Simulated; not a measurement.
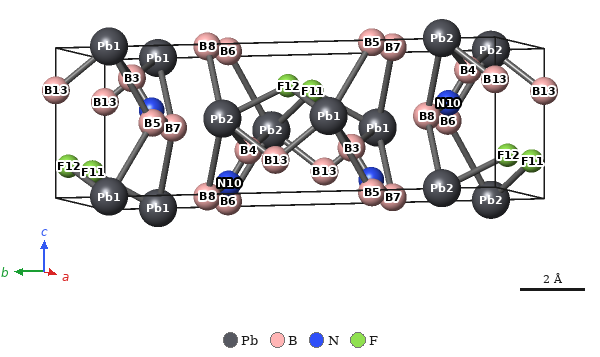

Figure 1. The structure as given in the input (ball-and-stick view of the cell 2 times as large as that of the calculation, set on its symmetry axes, seen at an oblique angle; atoms are numbered from 1 in the order of the input).

## Single-point calculation, with input and output: Pb2B7N2F2

- system: Pb2B7N2F2 (Amm2, 13 atoms in the cell)
- method: DFT with PBE, PAW plane waves, no spin polarisation

The structure is a generated one, with these elements put on the sites of a known structure type; it need not be a known phase. Figures and captions count atoms from 1; the log counts them from 0 in places.

What the program printed
```
Warning: output.forces, output.stress, relax.cell or npt_langevin: where a Kohn–Sham band that disperses or a degenerate level is filled in part under the method tetrahedron, the forces or the stress that this run publishes need not agree with its energy (scf.occupations.method in the input reference, under Limitations); prefer a smearing scheme for the forces or the stress
Warning: checkpoint.read: basis.xc_grid differs: saved 1, current 2 (points along each axis for each point of the dense box; where the key is left out runs that use forces, runs that use the stress, dielectric runs by a finite field, finite-displacement phonons, runs of phonons.displacement_patterns under a GGA or a meta-GGA, phonons by method: dfpt, dielectric runs by the response, runs on support functions, runs on PAW files under a meta-GGA or a hybrid on one, runs at kind: all_electron or under a hybrid on a GGA, runs under a text's formulas of a gradient, and runs on PAW files that evaluate rPW86 or Becke's exchange or LYP's correlation can take a finer level, which can go by the root key accuracy; a number is taken as typed: the saved number, typed, holds this deck to the state's level, where the deck is accepted there); the SCF iterates at this deck's level from the saved density; a trajectory continued from that state goes on on another energy surface; basis.xc_grid: 1, typed and accepted, keeps it on the saved one
Engine: dft, x86_64-unknown-linux-gnu
Pseudopotentials: kind: paw
Pseudopotential: Pb, paw, valence charge 14, recommended cutoff 420 eV (normal), Pb.paw
Pseudopotential: B, paw, valence charge 3, recommended cutoff 420 eV (normal), B.paw
Pseudopotential: N, paw, valence charge 5, recommended cutoff 420 eV (normal), N.paw
Pseudopotential: F, paw, valence charge 7, recommended cutoff 420 eV (normal), F.paw
Functional definition: PBE
  parameter kappa = 0.804
  parameter beta = 0.06672455060314922
  exchange = pbe_x(kappa = kappa, mu = beta*pi^2/3)
  correlation = pbe_c(beta = beta)
Crystal: 13 atoms, lattice volume = 172.161 Å³
Basis set: ecut = 420 eV, 3359 PW (Γ), exchange–correlation on 72×64×108 points (8 copies of the dense FFT grid, shifted against one another)
Bands: 50, of which v1, the nominal top of the filled ones, is band 37 counted from 1 (36 counted from 0)
Symmetry: 4 space group operations
Space group: Amm2 (ITA 38), of the structure as read, at distance tolerance 1.7e-3 Å
k-points: 39 of 180 (time reversal used)
Non-local potential: Pb, projectors of the file, l = 0: 2, l = 1: 2, l = 2: 2, l = 3: 2
Non-local potential: B, projectors of the file, l = 0: 2, l = 1: 2, l = 2: 1
Non-local potential: N, projectors of the file, l = 0: 2, l = 1: 2, l = 2: 1
Non-local potential: F, projectors of the file, l = 0: 2, l = 1: 2, l = 2: 1
PAW form: soft (Blöchl's): semilocal exchange-correlation on the pseudo side does not see the compensation charge
PAW one-centre angular grid: Pb, 590 points (default); XC on 64 Gauss nodes
PAW one-centre angular grid: B, 110 points (default); XC on 64 Gauss nodes
PAW one-centre angular grid: N, 110 points (default); XC on 64 Gauss nodes
PAW one-centre angular grid: F, 110 points (default); XC on 64 Gauss nodes
Initial density: read from a saved state, or passed on in memory by an earlier SCF of this step, an earlier step, the calling program or the single point that the run made first
Initial wavefunctions: pseudopotential atomic-orbital guess
Functional: x = pbe(κ = 0.804, μ = 0.2195149727645171), c = pbe(β = 0.06672455060314922)
iter 1 solved again at ethr=1.12e-5 eV; its pass at ethr=3.10e-3 eV (dr2=8.21e-3 eV) is discarded
SCF iter   1: F=—  HF=-27261.516651 eV  |F-HF|=—  |Δ(HF+E_count)|=         —  Δρ=1.99e-3  dr2=8.76e-3  ethr=1.12e-5  ⟨swp⟩=4.8  Hψ=14014  notcnv=0
preconditioner: auto → Kerker (q_TF=auto, 2.365 Å⁻¹)  [metal: no gap  n_scr=38 (ndim 8)  ℏωp=24.2 eV  f_vac=0.003]
SCF iter   2: F=—  HF=-27261.519808 eV  |F-HF|=—  |Δ(HF+E_count)|=   3.16e-3  Δρ=9.19e-4  dr2=8.37e-4  ethr=1.12e-5  ⟨swp⟩=2.3  Hψ=2448  notcnv=0
SCF iter   3: F=—  HF=-27261.520959 eV  |F-HF|=—  |Δ(HF+E_count)|=   1.15e-3  Δρ=3.69e-4  dr2=2.24e-4  ethr=1.15e-6  ⟨swp⟩=3.2  Hψ=3101  notcnv=0
SCF iter   4: F=—  HF=-27261.521121 eV  |F-HF|=—  |Δ(HF+E_count)|=   1.62e-4  Δρ=2.39e-4  dr2=8.20e-5  ethr=3.07e-7  ⟨swp⟩=2.8  Hψ=4068  notcnv=0
SCF iter   5: F=—  HF=-27261.520898 eV  |F-HF|=—  |Δ(HF+E_count)|=   2.24e-4  Δρ=8.26e-5  dr2=7.01e-6  ethr=1.12e-7  ⟨swp⟩=2.7  Hψ=4001  notcnv=0
SCF iter   6: F=—  HF=-27261.520908 eV  |F-HF|=—  |Δ(HF+E_count)|=   1.07e-5  Δρ=1.66e-5  dr2=7.64e-7  ethr=9.61e-9  ⟨swp⟩=2.9  Hψ=3445  notcnv=0
SCF iter   7: F=—  HF=-27261.520910 eV  |F-HF|=—  |Δ(HF+E_count)|=   1.32e-6  Δρ=7.09e-6  dr2=1.66e-7  ethr=1.05e-9  ⟨swp⟩=3.0  Hψ=4194  notcnv=0
SCF iter   8: F=-27261.520912 eV  HF=-27261.520912 eV  |F-HF|=7.97e-9  |Δ(HF+E_count)|=   1.88e-6  Δρ=2.37e-6  dr2=2.08e-8  ethr=1.37e-10  ⟨swp⟩=9.4  Hψ=11800  notcnv=0
SCF 1 converged in 8 iterations: F = -27261.520912 eV  dr2 = 2.08e-8
  greatest PAW one-centre occupation: 0.981 electrons in one spin orbital (limit 2), on the Pb atom at site 1 (counted from 0), in its partial waves of l = 2
```

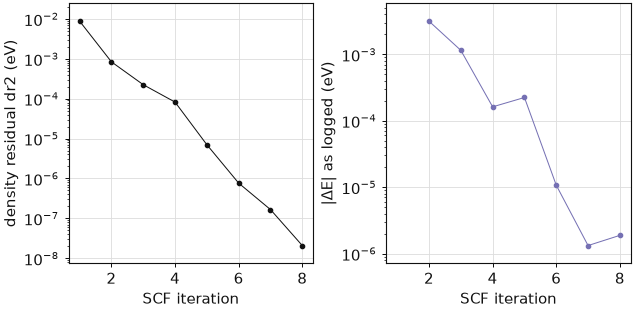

Figure 2. Convergence of the self-consistent field: density residual dr2 and size of the energy change against the SCF iteration. The residual falls at every step.

```
NSCF: frozen V_eff on 71 k-points
SCF converged after 8 iterations
Stability not checked: this state was not tested for a lower state beside it, because cold or Methfessel-Paxton smearing, or corrected tetrahedra, fill the levels in a way that the test cannot read (fill_not_monotonic; see scf.lower_state_search)
Free energy (F): -27261.520912 eV
Harris-Foulkes:  -27261.520912 eV  (|F-HF|=7.97e-9)
Internal energy: -27261.520146 eV  (E = F + TS)
E sigma→0 (E₀):  -27261.520912 eV
Entropy (-TS):   -0.000766 eV (-0.059 meV/atom)
Fermi energy:    7.108818 eV
--- Per-component energies (eV) ---
  E_band       = -244.485940
  E_kinetic    = 1591.124989
  E_local      = -4747.581705  (includes V_loc(G=0)·N_el)
  E_nonlocal   = 1056.130631
  E_hartree    = 1802.570831
  E_xc         = -932.832769
  E_vxc        = -871.384047  (∫ρ·V_xc dr)
  E_paw        = -22031.184364  (= ΣΔE_a)
  E_vpaw       = -877.920663  (= ΣTr[D̂ρ^β])
  E_aug_tail   = 0.004406  (compensation charges beyond the density's cutoff)
  E_ewald      = -3999.752165
  E_smearing   = -0.000766  (= −TS)
  E_closure    = 0.000000  (closes the sum)
  Σ components = -27261.520912   (vs F -27261.520912, Δ=0.00e0)
--- Forces (eV/Å), atoms counted from 1 ---
  atom   1  Pb    -0.00000000    -2.07844205    -2.31175463
  atom   2  Pb    -0.00000000     2.07844205    -2.31175463
  atom   3  B     -0.00000000     7.32600747   -11.52040412
  atom   4  B     -0.00000000    -7.32600747   -11.52040412
  atom   5  B     12.30954980    -4.43606199     5.44175217
  atom   6  B    -12.30954980     4.43606199     5.44175217
  atom   7  B    -12.30954980    -4.43606199     5.44175217
  atom   8  B     12.30954980     4.43606199     5.44175217
  atom   9  N      0.00000000     0.82310878     2.23915991
  atom  10  N      0.00000000    -0.82310878     2.23915991
  atom  11  F     -0.72370302     0.00000000    -0.87708309
  atom  12  F      0.72370302     0.00000000    -0.87708309
  atom  13  B      0.00000000     0.00000000     3.17324421
  max |Σ_I F_I| component: 8.91e-5 eV/Å
--- Stress (GPa, compression-positive) ---
       47.415728       0.000000       0.000000
        0.000000      18.811433       0.000000
        0.000000       0.000000      33.865527
  P = ⅓ Tr σ = 33.3642 GPa (333.642 kbar)
--- Band table (eV; the first three rows and the last of 39) ---
  k-point 0: bands = ["-15.2591", "-15.0715", "-14.9674", "-14.6275", "-9.7707", "-9.6218", "-9.5296", "-9.5192", "-9.5180", "-9.4886", "-9.4773", "-9.4306", "-9.4245", "-9.3896", "-5.3601", "-5.2966", "-5.2475", "-5.2041", "-3.0319", "-1.8967", "-1.4880", "-0.8450", "1.0848", "2.4332", "2.6553", "3.2636", "3.4001", "3.5655", "4.6151", "4.6209", "5.2564", "5.2915", "5.3179", "5.9279", "6.0512", "6.3739", "6.5634", "7.0611", "7.4594", "7.4751", "8.4120", "8.7782", "9.1328", "9.1399", "9.4523", "9.6653", "10.0700", "11.4734", "11.5760", "11.8193"]
  k-point 1: bands = ["-15.2538", "-15.0838", "-14.9604", "-14.6275", "-9.7715", "-9.6195", "-9.5293", "-9.5214", "-9.5186", "-9.4868", "-9.4777", "-9.4310", "-9.4276", "-9.3861", "-5.3613", "-5.3137", "-5.2466", "-5.1870", "-2.9807", "-2.0172", "-1.4449", "-0.9094", "1.3275", "2.4347", "2.6263", "3.2477", "3.3839", "3.5785", "4.6565", "4.6671", "4.7984", "5.3139", "5.4211", "5.7159", "6.1174", "6.5939", "6.6534", "7.0535", "7.1566", "7.7794", "8.4977", "8.7983", "9.0495", "9.1360", "9.3388", "9.5512", "10.2388", "11.4830", "11.5896", "11.7019"]
  k-point 2: bands = ["-15.2416", "-15.1074", "-14.9492", "-14.6275", "-9.7730", "-9.6147", "-9.5282", "-9.5257", "-9.5203", "-9.4834", "-9.4788", "-9.4324", "-9.4319", "-9.3804", "-5.3636", "-5.3385", "-5.2448", "-5.1624", "-2.8351", "-2.2738", "-1.3865", "-1.0057", "1.8964", "2.4486", "2.5733", "3.2202", "3.2358", "3.5993", "4.2111", "4.7343", "4.8163", "5.2753", "5.4347", "5.5223", "6.0489", "6.7343", "6.8863", "7.0426", "7.1300", "7.8549", "8.6303", "8.8675", "9.0155", "9.1267", "9.1603", "9.2857", "10.6037", "11.3999", "11.5053", "11.6141"]
  k-point 38: bands = ["-15.0676", "-15.0321", "-15.0005", "-14.8151", "-9.7788", "-9.6211", "-9.5100", "-9.5076", "-9.4936", "-9.4645", "-9.4616", "-9.4330", "-9.4293", "-9.3833", "-5.5630", "-5.4877", "-5.2764", "-5.2622", "-2.4283", "-1.5077", "-1.3289", "-1.1358", "1.3814", "2.1315", "2.2602", "2.6858", "2.9336", "3.5896", "3.9339", "4.1591", "4.6359", "4.7725", "4.9200", "5.7004", "5.8788", "6.3931", "7.3225", "7.7902", "8.3003", "8.4588", "8.7126", "9.0931", "9.3633", "9.5733", "9.9298", "9.9756", "11.1406", "11.2090", "11.9381", "12.5247"]
--- Löwdin populations: 13 sites ---
  site symbol       q [e]
     0     Pb     13.2009
     1     Pb     13.2009
     2      B      2.8796
     3      B      2.8796
     4      B      2.8740
     5      B      2.8740
     6      B      2.8740
     7      B      2.8740
     8      N      5.3528
     9      N      5.3528
    10      F      7.4825
    11      F      7.4825
    12      B      3.0995
  spilling = 0.007849 (of n_electrons = 73.000000)
```

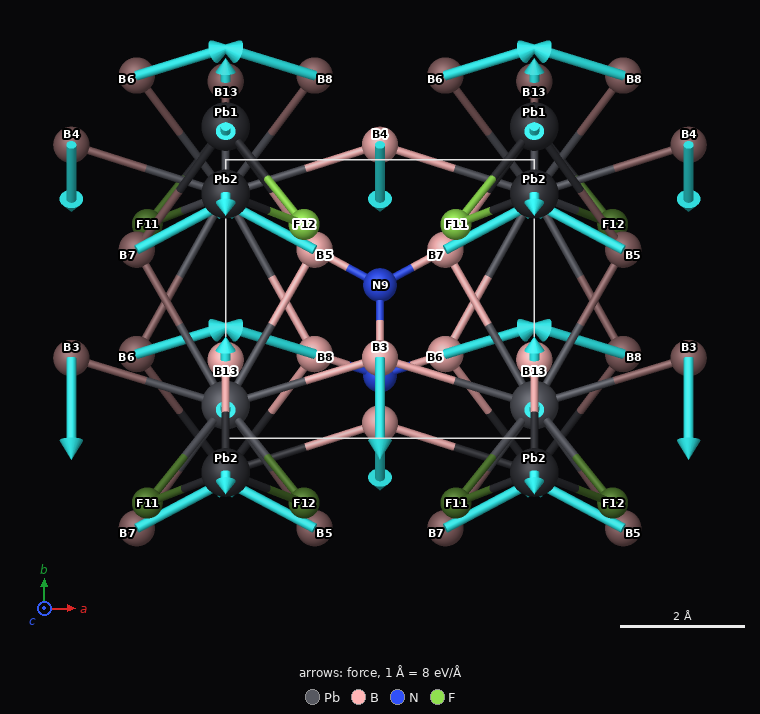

Figure 3. Forces on the atoms as teal arrows (ball-and-stick view of the cell of the calculation, along the c axis; neighbours outside the cell are drawn fainter; atoms are numbered from 1 in the order of the input). The largest act on B5, B6, B7, B8 (14.17 eV/Å); B3, B4 (13.65 eV/Å). The geometry is not a stationary point of this energy.

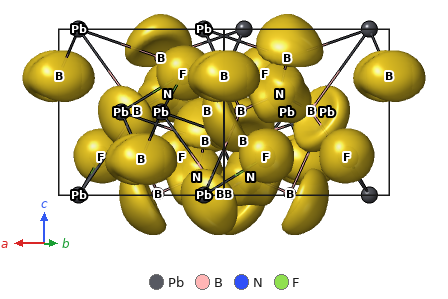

Figure 4. Isosurface of the ELF at 0.7 (yellow), seen along [110]. Only the valence region is drawn (cores and ρ < 0.01 e/Å³ removed). Sticks mark near contacts. The outline is the cell set on symmetry axes. B–Pb (2.21 Å): the ELF is about 0.40 at the midpoint. The fields are those of the smooth PAW valence density.

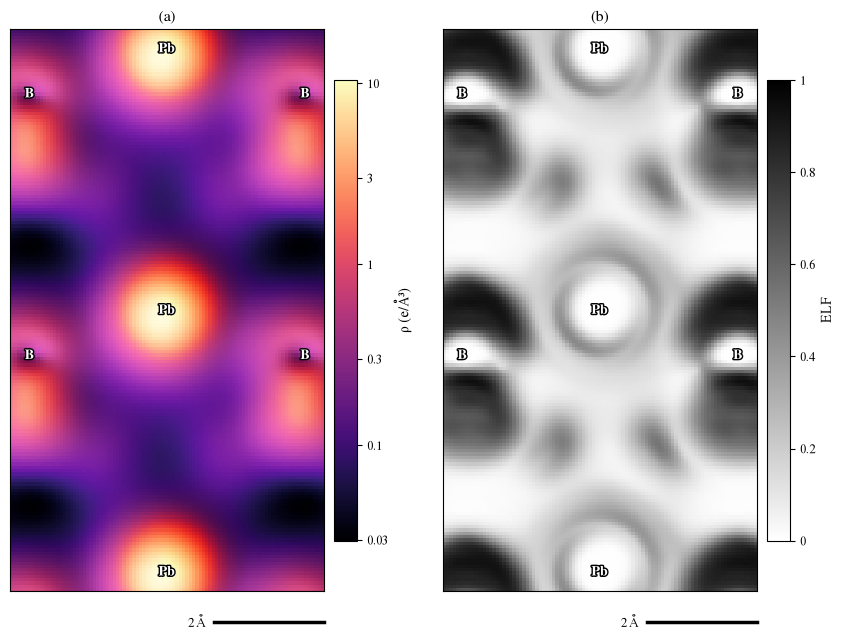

Figure 5. (a) valence charge density (pseudo); (b) electron localisation function on the (010) plane of the conventional cell. The plane passes through Pb and B nuclei. Away from the nuclei the density in this plane falls to 0.03 e/Å³ at its lowest.

This output came from the following input.

Input
```yaml
crystal:
  lattice:
    - [-4.994117, 0.0, 0.0]
    - [0.0, 0.0, 4.740662]
    - [0.0, 7.271733, 2.370331]
  atoms:
    - { symbol: Pb, position: [0.0, 0.11948, 0.75804] }
    - { symbol: Pb, position: [0.0, 0.87752, 0.24196] }
    - { symbol: B, position: [0.5, 0.2883, 0.7654] }
    - { symbol: B, position: [0.5, 0.0537, 0.2346] }
    - { symbol: B, position: [0.2881, 0.6774, 0.6252] }
    - { symbol: B, position: [0.7119, 0.3026, 0.3748] }
    - { symbol: B, position: [0.7119, 0.6774, 0.6252] }
    - { symbol: B, position: [0.2881, 0.3026, 0.3748] }
    - { symbol: "N", position: [0.5, 0.5503, 0.6754] }
    - { symbol: "N", position: [0.5, 0.2257, 0.3246] }
    - { symbol: F, position: [0.746, 0.768, 0.0] }
    - { symbol: F, position: [0.254, 0.768, 0.0] }
    - { symbol: B, position: [0.0, 0.282, 0.0] }
  symmetry: { tolerance: 0.0003 }
kpoints:
  mp_grid: { grid: [5, 6, 6], shift: [0, 0, 0] }
  band_path:
    path:
      - [0.0, 0.0, 0.0]
      - [0.0, 0.0, 0.5]
      - [0.0, -0.44687338, 0.27656331]
      - [0.0, -0.55312662, -0.27656331]
      - [0.0, 0.0, 0.0]
      - [0.5, 0.0, 0.0]
      - [0.5, -0.55312662, -0.27656331]
      - [0.5, -0.44687338, 0.27656331]
      - [0.5, 0.0, 0.5]
      - [0.0, 0.0, 0.5]
      - [0.0, 0.0, 0.0]
    npoints: 7
magnetization:
  spin_polarized: false
scf:
  occupations: { method: tetrahedron }
  lower_state_search: "off"
  max_iter: 200
hamiltonian:
  pseudopotentials: { kind: paw }
  xc: pbe
basis:
  ecutwfc: 420
  fft_grid_basis: typed
output:
  forces: true
  stress: true
  eigenvalues: true
  populations: true
  elf: true
  write_potential: true
  volumetric_format: npy
  dos:
    e_range: [-12, 8]
    de: 0.05
    projected: { site_lists: { B: [B], F: [F], "N": ["N"], Pb: [Pb] } }
  write_density: true
checkpoint:
  read: saved_state
```

Run as:
```bash
dft run input.yaml --threads 1 --pin off --max-ram 2560MiB --backend cpu --events-out ev --progress --plain --runs-dir out
```

Key numbers

| quantity | value |
| --- | --- |
| outcome | converged |
| space group (tolerance 0.01 Å) | Amm2 (38) |
| electrons treated | 73 |
| free energy | −27261.5209 eV |
| Fermi energy | 7.109 eV |
| pressure | 33.36 GPa |
| largest force (length of the vector) | 14.171 eV/Å |
| hardware | 1 thread of Intel Xeon (Sapphire Rapids), 192 GiB of memory available, shared host |
| wall time | 71 s |
| peak memory | 0.74 GiB |

Remarks

Notes on the run: forces and stress from tetrahedron occupations may miss the slope of the energy. Spin–orbit coupling is left out, which matters for Pb. The cell holds an odd number of electrons but the run has no spin polarisation, so it comes out as a metal.
